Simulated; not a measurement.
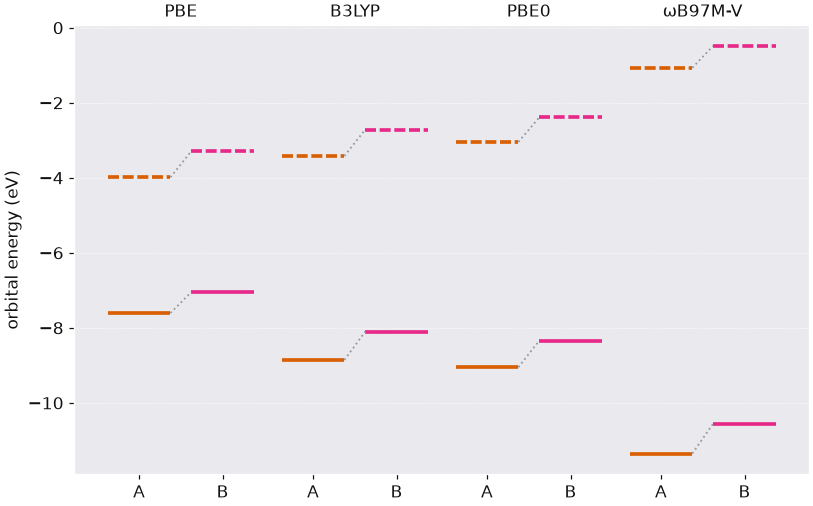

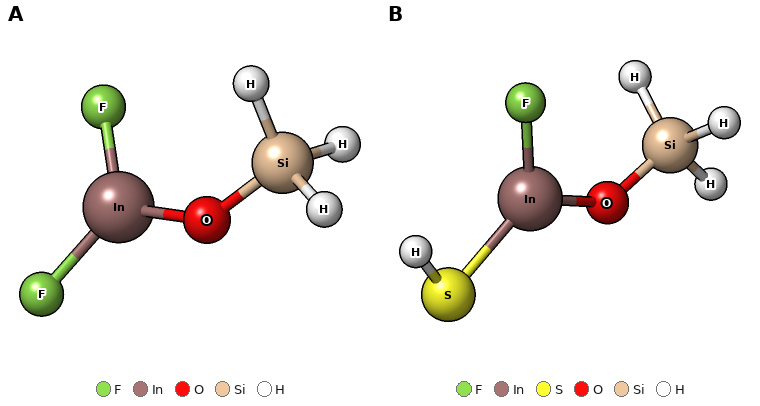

One change: A, InSiH₃OF₂ (SMILES [F][In]([F])[O][SiH3]), becomes B, InSiH₄SOF (SMILES [F][In]([SH])[O][SiH3]). F on In is replaced by SH. HOMO (solid) and LUMO (dashed) computed in def2-TZVPP at PBE0-D4/def2-TZVP geometries, both minima by their frequencies, gas phase.

**What does the change do to HOMO and LUMO?**

PBE: the HOMO rises by 0.56 eV, the LUMO rises by 0.70 eV, and the separation goes from 3.62 to 3.75 eV. B3LYP: the HOMO rises by 0.76 eV, the LUMO rises by 0.71 eV, and the separation goes from 5.44 to 5.38 eV. PBE0: the HOMO rises by 0.71 eV, the LUMO rises by 0.65 eV, and the separation goes from 6.01 to 5.95 eV. ωB97M-V: the HOMO rises by 0.80 eV, the LUMO rises by 0.58 eV, and the separation goes from 10.28 to 10.07 eV.

**Do the functionals agree on the effect?**

They agree on the direction for both levels; the HOMO shift lies between 0.56 and 0.80 eV and the LUMO shift between 0.58 and 0.71 eV, while the separations themselves differ by up to 6.7 eV between functionals.

Known limits of this run: core potentials past krypton; spin-orbit coupling is left out, and with In it can shift these values; one conformer of each flexible molecule.
